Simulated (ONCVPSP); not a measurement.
## Pseudopotential generation for V

- system: vanadium (V, Z = 23), core [Ne] 3s2, reference valence 3p6 3d4 4s1, valence charge 11.
- method: ONCV potential, PBE, scalar-relativistic, made with ONCVPSP 4.0.1

### The input
```
# ATOM AND REFERENCE CONFIGURATION
# atsym  z   nc   nv     iexc    psfile
  V 23.00    4    3        4      upf
#
#   n    l    f
    1    0    2.00
    2    0    2.00
    2    1    6.00
    3    0    2.00
    3    1    6.00
    3    2    4.00
    4    0    1.00
#
# PSEUDOPOTENTIAL AND OPTIMIZATION
# lmax
    2
#
#   l,   rc,      ep,       ncon, nbas, qcut
    0    2.15    0.00    4    7    3.50
    1    1.50    0.00    3    6   11.20
    2    1.75    0.00    4    9    7.20
#
# LOCAL POTENTIAL
# lloc, lpopt,  rc(5),   dvloc0
    4    2    1.30    0.00
#
# VANDERBILT-KLEINMAN-BYLANDER PROJECTORs
# l, nproj, debl
    0    3    1.80
    1    3    0.70
    2    1    3.40
#
# MODEL CORE CHARGE
# icmod, fcfact, rcfact
    3    4.00    1.60
#
# LOG DERIVATIVE ANALYSIS
# epsh1, epsh2, depsh
   -3.00    5.00    0.02
#
# OUTPUT GRID
# rlmax, drl
    6.00    0.01
#
# TEST CONFIGURATIONS
# ncnf
    4
# nvcnf
#   n    l    f
    3
    3    1    6.00
    3    2    3.00
    4    0    2.00
#
    3
    3    1    6.00
    3    2    3.00
    4    0    1.00
#
    3
    3    1    6.00
    3    2    3.00
    4    0    0.00
#
    3
    3    1    6.00
    3    2    3.00
    4    0    1.50
#
```

Hardware: 1 CPU thread, shared host.

Command:
```bash
oncvpsp.x < V.dat > V.out
```

### Output (extracts)
```
ONCVPSP  (Optimized Norm-Conservinng Vanderbilt PSeudopotential)
scalar-relativistic version 4.0.1

#   n    l    f        energy (Ha)
    1    0    2.00    -1.9701757E+02
    2    0    2.00    -2.1994649E+01
    2    1    6.00    -1.8340758E+01
    3    0    2.00    -2.4466156E+00
    3    1    6.00    -1.4895538E+00
    3    2    4.00    -8.9254895E-02
    4    0    1.00    -1.4238486E-01

Reference configufation results
  iterations    33
  all-electron total energy (Ha)   -9.48983690D+02

Begin loop to  construct optimized pseudo wave functions
and semi-local pseudopoentials for all angular momenta

   Wellstate for l =  0  n =  6
     eigenvalue =   1.6576
     asymptotic potential =   2.1576
     half-point radius =  4.8343

   Wellstate for l =  0  n =  6
     eigenvalue =   3.4576
     asymptotic potential =   3.9576
     half-point radius =  3.4602

Calculating optimized projector #   1

 for l=   0

    Fraction of norm inside rc  0.128676
    Optimizing pswf for qcut=   3.50 a_B^-1,  ecut=   6.13 Ha

optimize: ERROR ps0norm > uunorm, code will stop
```

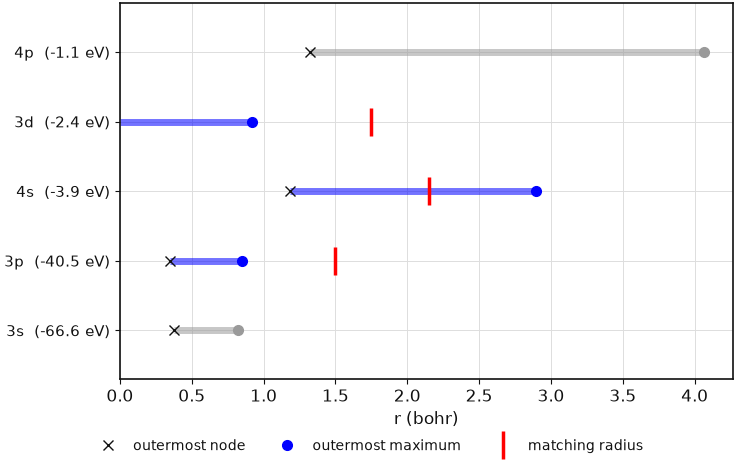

*Outer shells of the all-electron reference atom: each bar runs from the outermost node (or the nucleus) to the outermost maximum of u(r); the tick is the radius chosen for the pseudo-wave. Shells without a tick have no pseudo-wave of their own. Levels, nodes and maxima are from ld1.x, scalar-relativistic.*

- Radii against the shells: 3p: 1.50 bohr, outside the maximum; 4s: 2.15 bohr, between node and maximum; 3d: 1.75 bohr, outside the maximum.

### Outcome

```tsv
quantity	value
outcome	ended with an error
```

### Diagnosis

The generator stopped with the message “optimize: ERROR ps0norm > uunorm, code will stop”. In words: the continuity conditions at rc already need more norm inside rc than the all-electron wave has, so norm conservation cannot be met. It was at work on the s channel when it stopped.

The ONCVPSP run behind this lasted 0.5 s of wall time on one thread (processor not recorded).
